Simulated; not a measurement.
# Relaxation around Cu on the C site in C

Cu on the C site in C, a crystal with space group Fd3̄m: neutral, in a supercell of 128 atoms whose total spin moment was set to 1 μB. The atoms were relaxed with PBEsol.

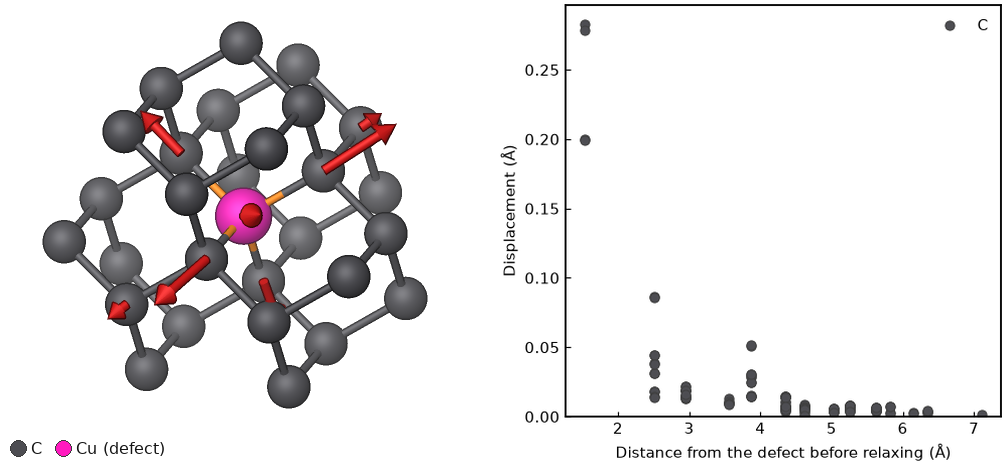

Left: the surroundings of the defect before relaxing, with arrows 5 times as long as the displacements. Right: how far each other atom moves.

The nearest neighbours of the Cu atom are four C. Their distance from it grows from 1.54 to 1.78 Å on average. They don't all do so alike: afterwards they lie between 1.74 and 1.81 Å away. Cu itself leaves the site's centre by 0.13 Å. The largest displacement of another atom is 0.28 Å; beyond 5.0 Å, half the shortest distance between a defect and its periodic image, no atom moves by more than 0.01 Å.

Run time: 8.7 min on 4 threads of Arm Neoverse V1, shared host (relaxation of atoms, PBEsol, spin-polarised, CuC127, 128 atoms, k-mesh 1×1×1, cutoff 420 eV).
